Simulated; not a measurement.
# Simulated STM of Ag(100)-(2x1) missing row, part 2 of 3

Wanted: filled- and empty-state images of Ag(100)-(2x1) missing row.

Plane-wave DFT, PBEsol, built-in PAW (the session's first sound run).

So far, work function, upper face (eV): step 2 (relaxing the slab) 4.19.

### Step 3. Band densities for the images

This step: plane-wave DFT, PBEsol, built-in PAW; Tersoff-Hamann images.

In the Tersoff-Hamann model the current follows the density of the states between the Fermi level and the bias, at the tip's place. That density is a faint tail, so the mesh is dense, empty bands are added and converged tightly, and narrow windows give the spectrum.

File input.yaml:

```yaml
crystal:
  lattice:
    - [5.7841334701, 0.0, 0.0]
    - [0.0, 2.8920667351, 0.0]
    - [0.0, 0.0, 23.135]
  atoms:
    - { symbol: Ag, position: [0.25, 0.5, 0.3674086881] }
    - { symbol: Ag, position: [0.75, 0.5, 0.3674086881] }
    - { symbol: Ag, position: [0.0, 0.0, 0.455802896] }
    - { symbol: Ag, position: [0.5, 0.0, 0.455802896] }
    - { symbol: Ag, position: [0.2571070238, 0.5, 0.5420674355] }
    - { symbol: Ag, position: [0.7428929762, 0.5, 0.5420674355] }
    - { symbol: Ag, position: [0.0, 0.0, 0.6211878658] }
kpoints:
  mp_grid: { grid: [10, 20, 1] }
hamiltonian:
  xc: pbesol
scf:
  occupations: { method: fermi_dirac, width: 0.05 }
  convergence: { dr2_threshold: 1.0e-09 }
  n_extra_bands: 17
efield:
  axis: 3
  dipole_correction: true
  ramp_position: 0.97
  ramp_width: 0.06
output:
  band_densities:
    - { e_range: [-0.3, 0] }
    - { e_range: [-1.0, 0] }
    - { e_range: [-2.0, 0] }
    - { e_range: [0, 0.3] }
    - { e_range: [0, 1.0] }
    - { e_range: [0, 2.0] }
    - { e_range: [-2.0, -1.8] }
    - { e_range: [-1.8, -1.6] }
    - { e_range: [-1.6, -1.4] }
    - { e_range: [-1.4, -1.2] }
    - { e_range: [-1.2, -1.0] }
    - { e_range: [-1.0, -0.8] }
    - { e_range: [-0.8, -0.6] }
    - { e_range: [-0.6, -0.4] }
    - { e_range: [-0.4, -0.2] }
    - { e_range: [-0.2, 0.0] }
    - { e_range: [0.0, 0.2] }
    - { e_range: [0.2, 0.4] }
    - { e_range: [0.4, 0.6] }
    - { e_range: [0.6, 0.8] }
    - { e_range: [0.8, 1.0] }
    - { e_range: [1.0, 1.2] }
    - { e_range: [1.2, 1.4] }
    - { e_range: [1.4, 1.6] }
    - { e_range: [1.6, 1.8] }
    - { e_range: [1.8, 2.0] }
  band_residual_tolerance: 0.0001
  dos: { projected: true, e_range: [-5, 4] }
  write_potential: true
  write_density: true
  volumetric_format: npy
```

Command:

```sh
$ dft run input.yaml --threads 4 --pin off --max-ram 6144MiB --backend cpu --events-out ev --progress --plain --runs-dir out
```

Numbers of over 12 decimals in the logs are rounded to 6 here.

The program printed:

```text
[...]
Crystal: 7 atoms, lattice volume = 387.005 Å³
Basis set: ecut = 420 eV, 7567 PW (Γ)
Bands: 84, of which v1, the nominal top of the filled ones, is band 67 counted from 1 (66 counted from 0)
Symmetry: 4 space group operations
[...]
k-points: 66 of 200
[...]
SCF iter   1: F=—  HF=-52653.166472 eV  |F-HF|=—  |Δ(HF+E_count)|=         —  Δρ=4.84e-3  dr2=8.68e-2  ethr=1.77e-3  p=0.011 e·Å  D=5.18e-3 V/Å  ΔV_dip=-0.12 eV  dr2_dipole=2.35e-5  V_vac-E_F(+/−)=4.25/4.37 eV  ⟨swp⟩=7.3  Hψ=23488  notcnv=0  defer=335
[...]
SCF iter   9: F=-52653.147847 eV  HF=-52653.147847 eV  |F-HF|=9.02e-10  |Δ(HF+E_count)|=   1.60e-9  Δρ=4.48e-7  dr2=6.56e-10  ethr=1.00e-12  p=0.012 e·Å  D=5.80e-3 V/Å  ΔV_dip=-0.13 eV  dr2_dipole=6.31e-12  V_vac-E_F(+/−)=4.20/4.33 eV  ⟨swp⟩=19.2  Hψ=31294  notcnv=0
SCF 1 converged in 9 iterations: F = -52653.147847 eV  dr2 = 6.56e-10
[...]
SCF converged after 9 iterations
Free energy (F): -52653.147847 eV
[...]
Internal energy: -52653.131677 eV  (E = F + TS)
E sigma→0 (E₀):  -52653.139762 eV
Entropy (-TS):   -0.016170 eV (-2.310 meV/atom)
Fermi energy:    2.355620 eV
Dipole field:    D = 0.005801 V/Å  (p = 0.012406 e·Å, saw-weighted, corrected)
Work function:   Φ+ = 4.1993 eV   Φ− = 4.3335 eV
[...]
--- Band table (eV; the first three rows and the last of 66) ---
  k-point 0: bands = [... 63 lower, -0.4192, -0.3715, 0.2324, 1.9159, 2.1967, 2.5324, 2.8074, 3.8636, ... 13 higher]
  k-point 1: bands = [... 63 lower, -0.4727, -0.4274, 0.3527, 1.9881, 2.2540, 2.6328, 2.9007, 3.9315, ... 13 higher]
  k-point 2: bands = [... 63 lower, -0.5164, -0.4087, 0.6113, 2.1846, 2.4136, 2.9010, 3.1768, 4.1249, ... 13 higher]
  k-point 65: bands = [... 63 lower, 3.0072, 3.1951, 3.1959, 3.2714, 4.2324, 4.5256, 4.6779, 5.6426, ... 13 higher]
--- Band densities, each state counted as filled ---
  window                                       electrons  max residual (eV)  cut levels
  e_range: [-0.3, 0]                            0.580000             3.6e-6           0
  e_range: [-1, 0]                              1.870000             3.6e-6           0
  e_range: [-2, 0]                              3.550000             3.6e-6           0
  e_range: [0, 0.3]                             0.550000             1.4e-5           0
  e_range: [0, 1]                               2.200000             5.0e-5           0
  e_range: [0, 2]                               4.480000             5.0e-5           0
  e_range: [-2, -1.8]                           0.220000             2.7e-6           0
  e_range: [-1.8, -1.6]                         0.440000             2.6e-6           0
  e_range: [-1.6, -1.4]                         0.360000             2.0e-6           0
  e_range: [-1.4, -1.2]                         0.240000             3.2e-6           0
  e_range: [-1.2, -1]                           0.420000             1.7e-6           0
  e_range: [-1, -0.8]                           0.280000             2.5e-6           0
  e_range: [-0.8, -0.6]                         0.510000             2.7e-6           0
  e_range: [-0.6, -0.4]                         0.300000             3.1e-6           0
  e_range: [-0.4, -0.2]                         0.290000             3.1e-6           0
  e_range: [-0.2, 0]                            0.490000             3.6e-6           0
  e_range: [0, 0.2]                             0.390000             1.4e-5           0
  e_range: [0.2, 0.4]                           0.340000             1.4e-5           0
  e_range: [0.4, 0.6]                           0.510000             5.0e-5           0
  e_range: [0.6, 0.8]                           0.370000             4.8e-5           0
  e_range: [0.8, 1]                             0.590000             4.9e-5           0
  e_range: [1, 1.2]                             0.430000             4.3e-5           0
  e_range: [1.2, 1.4]                           0.520000             1.9e-5           0
  e_range: [1.4, 1.6]                           0.520000             2.2e-5           0
  e_range: [1.6, 1.8]                           0.420000             3.4e-5           0
  e_range: [1.8, 2]                             0.390000             2.2e-5           0
```

Elapsed: 70 s, on 4 threads of Arm Neoverse V2, shared host; peak memory 2.4 GiB.

The column dr2 measures how far the density is from self-consistency, as an energy; F and HF (Harris–Foulkes) agree once it is small.

Numbers from this step:

| Item | Value |
| --- | --- |
| energy at zero smearing | -52653.1398 eV |
| work function, upper face | 4.199 eV |
| work function, lower face | 4.334 eV |
| dipole along the normal | 0.01241 e·Å |
| decay constant at -0.3 V | 1.180 Å⁻¹ |
| decay constant at -1 V | 1.188 Å⁻¹ |
| decay constant at -2 V | 1.208 Å⁻¹ |
| decay constant at +0.3 V | 1.182 Å⁻¹ |
| decay constant at +1 V | 1.004 Å⁻¹ |
| decay constant at +2 V | 0.9402 Å⁻¹ |
| step between the vacuum levels | -0.1342 eV |

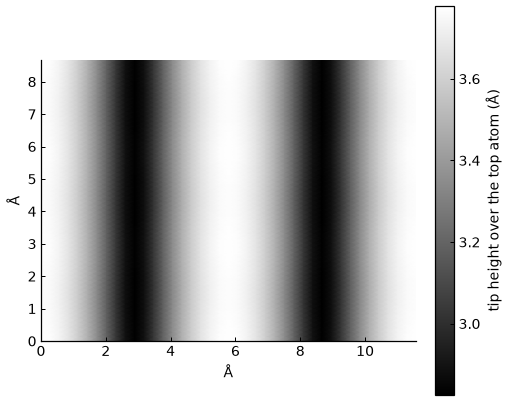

Tip height over the top atom over a1 and a2. Constant current at the density 3.883e-04 e/Å^3, sample bias +2 V. The cell is repeated, with its origin at the lower left corner.

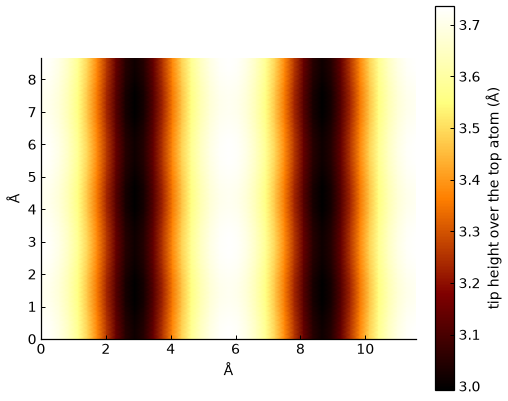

Tip height over the top atom over a1 and a2. Constant current at the density 7.506e-06 e/Å^3, sample bias -0.3 V. The cell is repeated, with its origin at the lower left corner.

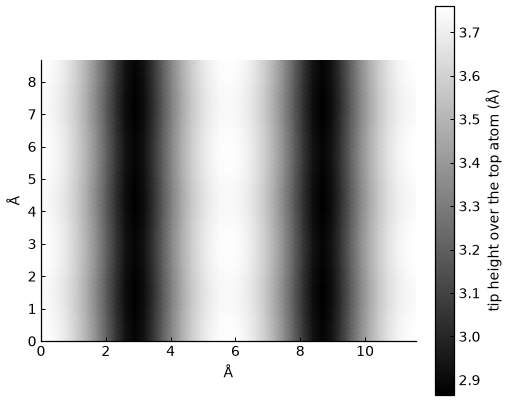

Tip height over the top atom over a1 and a2. Constant current at the density 3.992e-05 e/Å^3, sample bias -1 V. The cell is repeated, with its origin at the lower left corner.

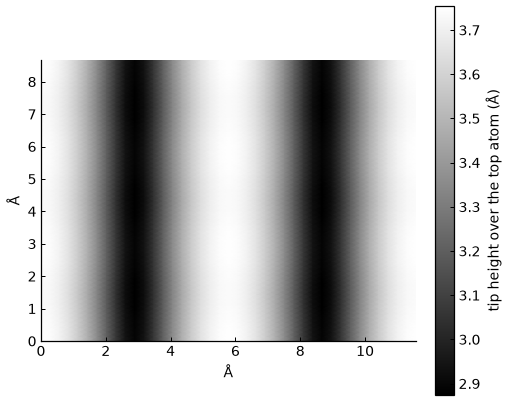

Tip height over the top atom over a1 and a2. Constant current at the density 6.081e-05 e/Å^3, sample bias -2 V. The cell is repeated, with its origin at the lower left corner.

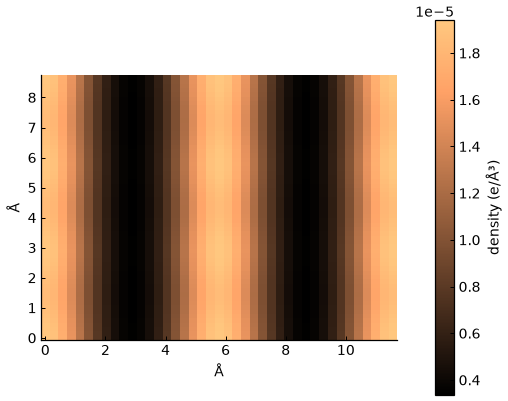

Density over a1 and a2. Constant height 3.5 Å over the top atom, sample bias +0.3 V. The cell is repeated, with its origin at the lower left corner.

Local density of states 4 A over the top atom against energy, zero at the Fermi level; values in e/(Å³ eV):

```csv
energy (eV),mean over the cell,over Ag (atom 7)
-1.90,2.8e-6,4.9e-6
-1.70,7.7e-6,1.4e-5
-1.50,7.8e-6,1.4e-5
-1.30,1.0e-6,1.7e-6
-1.10,1.1e-5,1.9e-5
-0.90,1.2e-5,2.2e-5
-0.70,2.1e-5,3.8e-5
-0.50,7.4e-6,1.3e-5
-0.30,1.2e-5,2.3e-5
-0.10,8.9e-6,1.4e-5
0.10,1.3e-5,2.4e-5
0.30,1.1e-5,1.7e-5
0.50,7.5e-5,1.2e-4
0.70,5.9e-5,1.0e-4
0.90,7.1e-5,1.2e-4
1.10,7.1e-5,1.2e-4
1.30,9.4e-5,1.3e-4
1.50,1.5e-4,2.7e-4
1.70,9.5e-5,1.6e-4
1.90,1.2e-4,1.9e-4
```

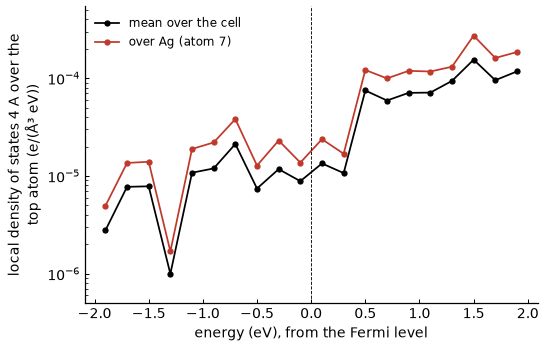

Local density of states 4 A over the top atom, plotted against energy.

States from 0 to 0.3 eV. Planar mean of the window's density against height over the top atom:

```csv
height over the top atom (Å),planar mean of the window's density (e/Å³)
1.50,8.3e-4
1.75,5.1e-4
2.00,3.1e-4
2.25,1.8e-4
2.50,1.0e-4
2.75,5.9e-5
3.00,3.3e-5
3.25,1.9e-5
3.50,1.1e-5
3.75,5.9e-6
4.00,3.2e-6
4.25,1.8e-6
4.50,9.9e-7
4.75,5.4e-7
5.00,3.0e-7
5.25,1.6e-7
5.50,9.0e-8
5.75,4.9e-8
6.00,2.7e-8
6.25,1.5e-8
6.50,8.2e-9
6.75,4.5e-9
7.00,2.5e-9
```

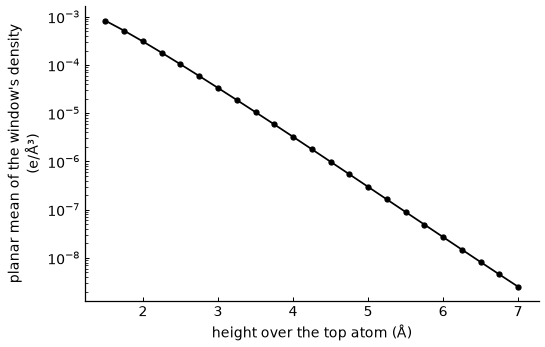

Planar mean of the window's density, plotted against height over the top atom.

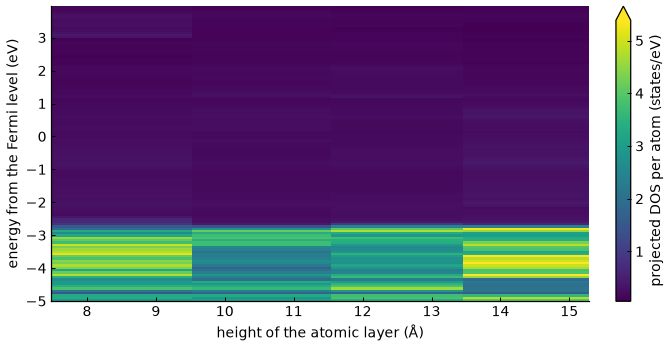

Projected DOS per atom over height of the atomic layer and energy from the Fermi level. Layers: Ag2 Ag2 Ag2 Ag from below.

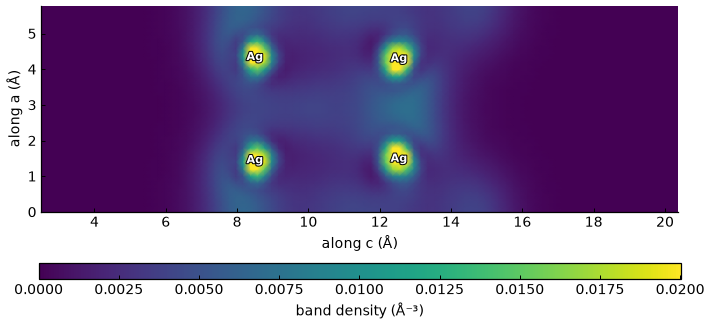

Band density in the ca plane at fractional y = 0.500, with atoms of Ag within 0.2 Å of it. The far vacuum is left out of the map.

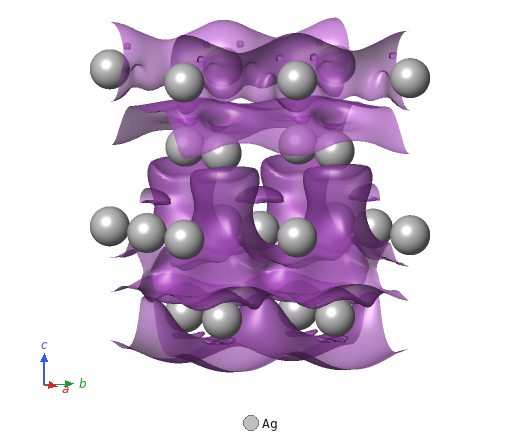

Surface of band density = 0.0034 Å⁻³, which holds about 70 % of the integral of its size. 1×2×1 cells are drawn.

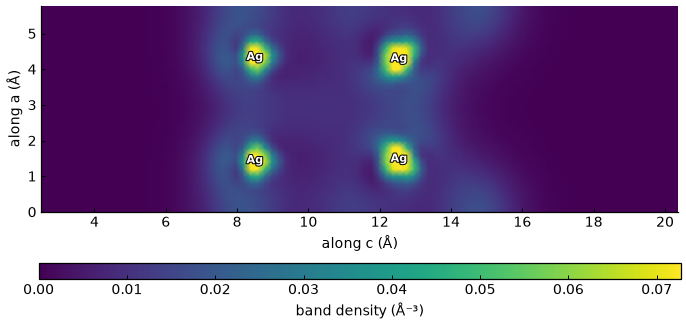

Band density in the ca plane at fractional y = 0.500, with atoms of Ag within 0.2 Å of it. The far vacuum is left out of the map.

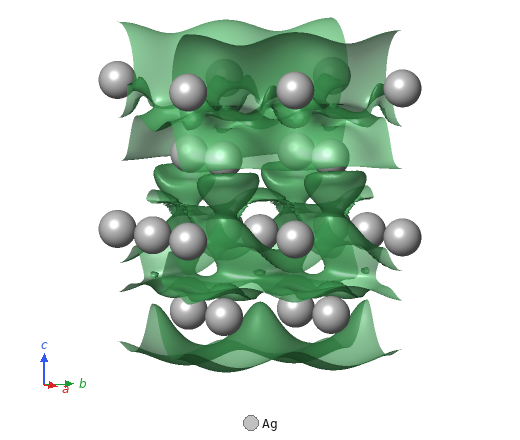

Surface of band density = 0.01 Å⁻³, which holds about 70 % of the integral of its size. 1×2×1 cells are drawn.

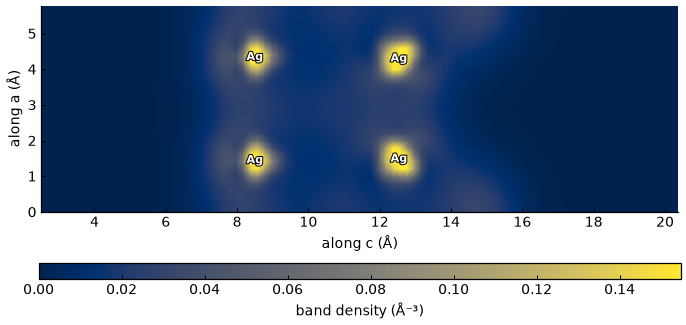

Band density in the ca plane at fractional y = 0.500, with atoms of Ag within 0.2 Å of it. The far vacuum is left out of the map.

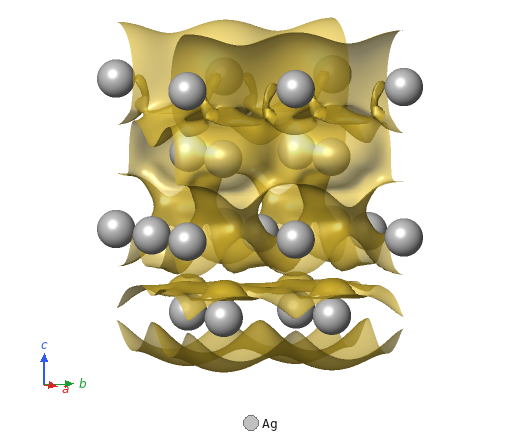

Surface of band density = 0.019 Å⁻³, which holds about 70 % of the integral of its size. 1×2×1 cells are drawn.

By hand: a state at energy E under a flat barrier decays with κ = 0.512 √(barrier in eV) Å⁻¹. For the window at +0.3 V the mean barrier is 4.20 − (+0.15) = 4.05 eV, so κ = 1.03 Å⁻¹ for states at the zone centre; the fit gives 1.18 Å⁻¹. It is larger, as for states with momentum along the surface, which decay faster.

Over the biases and setpoints the corrugation runs from 0.74 to 0.95 Å.

### Step 4. A changed input

A run with a changed input: it repeats the earlier run that gave the images with kpoints.mp_grid.grid from [10, 20, 1] to [3, 5, 1]; its output block differs too.

input.yaml, the sections that differ from step 3:

```yaml
kpoints:
  mp_grid: { grid: [3, 5, 1] }
output:
  band_densities: [{ e_range: [-1.0, 0] }, { e_range: [0, 1.0] }]
  write_potential: true
  write_density: true
  volumetric_format: npy
# crystal, hamiltonian, scf, efield: as in step 3
```

The program printed:

```text
[...]
Crystal: 7 atoms, lattice volume = 387.005 Å³
Basis set: ecut = 420 eV, 7567 PW (Γ)
Bands: 84, of which v1, the nominal top of the filled ones, is band 67 counted from 1 (66 counted from 0)
Symmetry: 4 space group operations
[...]
k-points: 6 of 15
[...]
SCF iter   1: F=—  HF=-52653.155186 eV  |F-HF|=—  |Δ(HF+E_count)|=         —  Δρ=4.98e-3  dr2=9.85e-2  ethr=1.77e-3  p=0.011 e·Å  D=5.18e-3 V/Å  ΔV_dip=-0.12 eV  dr2_dipole=1.37e-3  V_vac-E_F(+/−)=4.35/4.47 eV  ⟨swp⟩=7.2  Hψ=2136  notcnv=0  defer=27
[...]
SCF iter  13: F=-52653.133036 eV  HF=-52653.133036 eV  |F-HF|=8.37e-10  |Δ(HF+E_count)|=  8.51e-10  Δρ=3.35e-7  dr2=5.32e-10  ethr=1.00e-12  p=0.013 e·Å  D=5.87e-3 V/Å  ΔV_dip=-0.14 eV  dr2_dipole=2.96e-11  V_vac-E_F(+/−)=4.24/4.38 eV  ⟨swp⟩=15.0  Hψ=2127  notcnv=0
SCF 1 converged in 13 iterations: F = -52653.133036 eV  dr2 = 5.32e-10
[...]
SCF converged after 13 iterations
Free energy (F): -52653.133036 eV
[...]
Internal energy: -52653.094376 eV  (E = F + TS)
E sigma→0 (E₀):  -52653.113706 eV
Entropy (-TS):   -0.038660 eV (-5.523 meV/atom)
Fermi energy:    2.289188 eV
Dipole field:    D = 0.005863 V/Å  (p = 0.012539 e·Å, saw-weighted, corrected)
Work function:   Φ+ = 4.2445 eV   Φ− = 4.3801 eV
[...]
--- Band table (eV; the first three rows and the last of 6) ---
  k-point 0: bands = [... 63 lower, -0.3567, -0.3122, 0.2706, 1.9413, 2.2235, 2.5467, 2.8358, 3.9140, ... 13 higher]
  k-point 1: bands = [... 63 lower, -0.4732, -0.3524, 1.3410, 2.8317, 2.9882, 3.7251, 4.2126, 4.8163, ... 13 higher]
  k-point 2: bands = [... 63 lower, 0.3190, 1.2160, 3.2295, 4.3136, 4.4820, 4.6973, 5.7558, 6.5257, ... 13 higher]
  k-point 5: bands = [... 63 lower, 0.7588, 1.8831, 2.2693, 3.7012, 4.4922, 4.9699, 6.0109, 6.1825, ... 13 higher]
--- Band densities, each state counted as filled ---
  window                                       electrons  max residual (eV)  cut levels
  e_range: [-1, 0]                              2.400000             3.8e-6           0
  e_range: [0, 1]                               1.866667             7.7e-5           0
```

The job ended after 6.8 s (4 threads; peak memory 0.9 GiB).

```csv
quantity,this run,earlier run,difference
"work function, upper face (eV)",4.244,4.199,0.045
"work function, lower face (eV)",4.380,4.334,0.047
dipole along the normal (e·Å),0.01254,0.01241,1.3e-4
decay constant at -1 V (Å⁻¹),1.218,1.188,0.030
"corrugation at -1 V, setpoint from 3.5 Å (Å)",0.8937,0.8949,-0.0012
decay constant at +1 V (Å⁻¹),1.039,1.004,0.035
"corrugation at +1 V, setpoint from 3.5 Å (Å)",0.9212,0.9171,0.0041
```

What moves beyond 0.01 in its unit (for the dipole 0.5 % and 5e-5 e·Å, for corrugations under 0.1 Å a tenth of their size): work function, lower face (+0.0466 eV), work function, upper face (+0.0452 eV), decay constant at +1 V (+0.0352 Å⁻¹), decay constant at -1 V (+0.0297 Å⁻¹) and dipole along the normal (+0.000133 e·Å).

The change shows in the results, which are not taken further.

(Continued in part 3 of 3.)

[Logs are printed without paths, hosts, clocks, repeated set-up lines and the standing remarks that a program may print on its own settings, such as how far it seeks lower states.]

[Hosts, paths, dates, database ids (printed as entryN), source tags and the programs' standing remarks are cut or masked in the printed files.]
